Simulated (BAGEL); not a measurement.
# C3H3NO (SMILES O=C1CC=N1): HF/STO-3G (density fitting with qzvpp-jkfit)

What is the energy change on altering one bond length of C3H3NO at HF/STO-3G (density fitting with qzvpp-jkfit)? 

The results are computed with BAGEL 1.2.2.

2 further runs of the same task are left out: 1 that didn't finish, 1 set aside as unsound or not needed.

### Step 1. The structure to begin with

The species is C3H3NO (8 atoms), meant as a singlet with charge 0. SMILES: `O=C1CC=N1`. The shape is that of a GFN2-xTB optimisation.

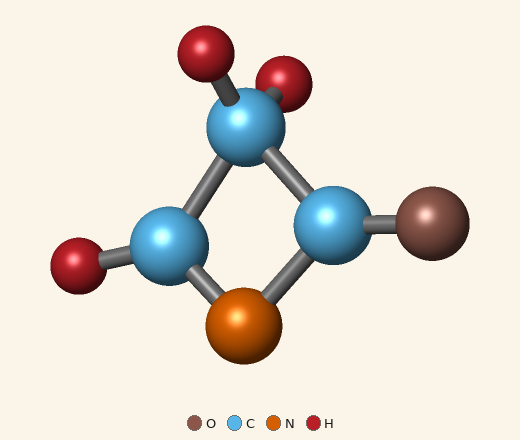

The structure, seen from a chosen angle (oxygen brown, carbon blue, nitrogen orange, hydrogen red).

### Step 2. A single-point energy at HF/STO-3G (density fitting with qzvpp-jkfit)

Input file input.json:

```json
{ "bagel": [

{
  "title": "molecule",
  "basis": "sto-3g",
  "df_basis": "qzvpp-jkfit",
  "angstrom": "true",
  "geometry": [
    { "atom": "O", "xyz": [      -1.310690,       1.755900,      -0.452100 ] },
    { "atom": "C", "xyz": [      -0.749400,       0.726560,      -0.295620 ] },
    { "atom": "C", "xyz": [       0.574920,       0.258930,       0.350810 ] },
    { "atom": "C", "xyz": [       0.031030,      -1.048240,      -0.142430 ] },
    { "atom": "N", "xyz": [      -1.068160,      -0.633920,      -0.668540 ] },
    { "atom": "H", "xyz": [       1.489090,       0.620860,      -0.117300 ] },
    { "atom": "H", "xyz": [       0.642230,       0.382030,       1.430850 ] },
    { "atom": "H", "xyz": [       0.390980,      -2.062120,      -0.105670 ] }
  ]
},

{
  "title": "hf"
},

{
  "title": "print",
  "file": "orbitals.molden",
  "orbitals": "true"
}

]}
```

Launch:

```bash
$ BAGEL_NUM_THREADS=1 BAGEL input.json > input.out
```

Log:

```text
* using 1 threads per process

  ===============================================================
  ===============================================================

  *** Geometry ***

  { "atom" : "O", "xyz" : [     -2.476845,      3.318170,     -0.854345 ] },
  { "atom" : "C", "xyz" : [     -1.416161,      1.372999,     -0.558641 ] },
  { "atom" : "C", "xyz" : [      1.086441,      0.489307,      0.662935 ] },
  { "atom" : "C", "xyz" : [      0.058638,     -1.980887,     -0.269154 ] },
  { "atom" : "N", "xyz" : [     -2.018530,     -1.197935,     -1.263358 ] },
  { "atom" : "H", "xyz" : [      2.813972,      1.173255,     -0.221665 ] },
  { "atom" : "H", "xyz" : [      1.213639,      0.721932,      2.703915 ] },
  { "atom" : "H", "xyz" : [      0.738845,     -3.896842,     -0.199687 ] },

  Number of auxiliary basis functions:      433

  Since a DF basis is specified, we compute 2- and 3-index integrals:
    o Being stored without compression. Storage requirement is 0.003 GB

  Number of basis functions:       28
  Number of electrons      :       36

    * METHOD: MOLECULE                             0.15

  *** RHF ***

  === Nuclear Repulsion ===
   155.4231839265

      * DIIS with orbital gradients will be used.

  === RHF iteration (sto-3g) ===
      0       -241.25198445          0.02900498           0.01
      1       -241.37087617          0.02089141           0.02
      2       -241.45154371          0.00223256           0.01
      3       -241.45414090          0.00099344           0.02
      4       -241.45461064          0.00046489           0.02
      5       -241.45473054          0.00011942           0.02
      6       -241.45473912          0.00002701           0.02
      7       -241.45473946          0.00000966           0.02
      8       -241.45473951          0.00000434           0.02
      9       -241.45473952          0.00000182           0.02
     10       -241.45473952          0.00000060           0.02
     11       -241.45473952          0.00000029           0.02
     12       -241.45473952          0.00000010           0.01
     13       -241.45473952          0.00000004           0.02
     14       -241.45473952          0.00000002           0.02
     15       -241.45473952          0.00000001           0.02
    * SCF iteration converged.

    * Permanent dipole moment:
           (   -1.029650,     0.387515,    -0.499081) a.u.

    * METHOD: HF                                   0.35

    * METHOD: PRINT                                0.00

  ===============================================================
```

Wall time 0.65 s (1 thread of Arm Neoverse V1, shared host).

### Step 3. The distorted shape

Input file job.json:

```json
{ "bagel" : [

{
  "title" : "molecule",
  "basis" : "sto-3g",
  "df_basis" : "qzvpp-jkfit",
  "angstrom" : true,
  "geometry" : [
    { "atom" : "O", "xyz" : [      -1.391465,       1.608175,      -1.748195 ] },
    { "atom" : "C", "xyz" : [      -0.830175,       0.578835,      -1.591715 ] },
    { "atom" : "C", "xyz" : [       0.494145,       0.111205,      -0.945285 ] },
    { "atom" : "C", "xyz" : [      -0.049745,      -1.195965,      -1.438525 ] },
    { "atom" : "N", "xyz" : [      -1.148935,      -0.781645,      -1.964635 ] },
    { "atom" : "H", "xyz" : [       1.408315,       0.473135,      -1.413395 ] },
    { "atom" : "H", "xyz" : [       0.642230,       0.382030,       1.430850 ] },
    { "atom" : "H", "xyz" : [       0.310205,      -2.209845,      -1.401765 ] }
  ]
},

{
  "title" : "hf"
},

{
  "title" : "print",
  "file" : "orbitals.molden",
  "orbitals" : true
}

]}
```

Launch:

```bash
$ BAGEL_NUM_THREADS=1 BAGEL job.json > job.out
```

Log:

```text
* using 1 threads per process

  ===============================================================
  ===============================================================

  *** Geometry ***

  { "atom" : "O", "xyz" : [     -2.629488,      3.039010,     -3.303610 ] },
  { "atom" : "C", "xyz" : [     -1.568803,      1.093840,     -3.007905 ] },
  { "atom" : "C", "xyz" : [      0.933799,      0.210147,     -1.786330 ] },
  { "atom" : "C", "xyz" : [     -0.094004,     -2.260046,     -2.718418 ] },
  { "atom" : "N", "xyz" : [     -2.171172,     -1.477095,     -3.712622 ] },
  { "atom" : "H", "xyz" : [      2.661330,      0.894096,     -2.670929 ] },
  { "atom" : "H", "xyz" : [      1.213639,      0.721932,      2.703915 ] },
  { "atom" : "H", "xyz" : [      0.586202,     -4.176002,     -2.648952 ] },

  Number of auxiliary basis functions:      433

  Since a DF basis is specified, we compute 2- and 3-index integrals:
    o Being stored without compression. Storage requirement is 0.003 GB

  Number of basis functions:       28
  Number of electrons      :       36

    * METHOD: MOLECULE                             0.14

  *** RHF ***

  === Nuclear Repulsion ===
   152.0288544294

      * DIIS with orbital gradients will be used.

  === RHF iteration (sto-3g) ===
      0       -240.83913528          0.03405869           0.01
      1       -240.91098412          0.03267741           0.01
      2       -241.13573964          0.00340892           0.01
      3       -241.14037923          0.00165304           0.01
      4       -241.14197666          0.00084562           0.01
      5       -241.14243559          0.00029829           0.01
      6       -241.14250702          0.00008306           0.01
      7       -241.14251139          0.00003647           0.01
      8       -241.14251209          0.00001825           0.01
      9       -241.14251229          0.00000800           0.01
     10       -241.14251234          0.00000320           0.01
     11       -241.14251234          0.00000156           0.01
     12       -241.14251234          0.00000081           0.01
     13       -241.14251234          0.00000041           0.01
     14       -241.14251234          0.00000017           0.01
     15       -241.14251234          0.00000008           0.01
     16       -241.14251234          0.00000004           0.02
     17       -241.14251234          0.00000002           0.01
     18       -241.14251234          0.00000001           0.01
     19       -241.14251234          0.00000001           0.01
    * SCF iteration converged.

    * Permanent dipole moment:
           (   -0.956953,     0.452581,    -0.287637) a.u.

    * METHOD: HF                                   0.35

    * METHOD: PRINT                                0.00

  ===============================================================
```

It took 0.63 s on 1 thread of Arm Neoverse V1, shared host.

### Step 4. Summary of results

Level: HF/STO-3G (density fitting with qzvpp-jkfit).

| quantity | value |
| --- | --- |
| first shape: total energy | -241.45474 Eh |
| first shape: dipole moment | 3.07 D |
| first shape: HOMO energy | -8.80 eV |
| first shape: LUMO energy | 6.02 eV |
| first shape: HOMO–LUMO gap | 14.81 eV |
| distorted shape: total energy | -241.14251 Eh |
| distorted shape: dipole moment | 2.79 D |
| distorted shape: HOMO energy | -6.62 eV |
| distorted shape: LUMO energy | 2.17 eV |
| distorted shape: HOMO–LUMO gap | 8.78 eV |
| energy change with the C3–H7 bond stretched from 1.089 to 2.396 Å | 8.496 eV |

What this shows: One bond (distorted shape) is far stretched, which a spin-restricted single reference describes badly; a broken-symmetry solution may lie lower. With the C3–H7 bond stretched from 1.089 to 2.396 Å the energy rises by 8.50 eV (196 kcal/mol). The first shape isn't relaxed at this level, so the change isn't measured from a minimum. A restricted reference can't describe the breaking bond well at this length. The minimal basis adds a large error of its own.
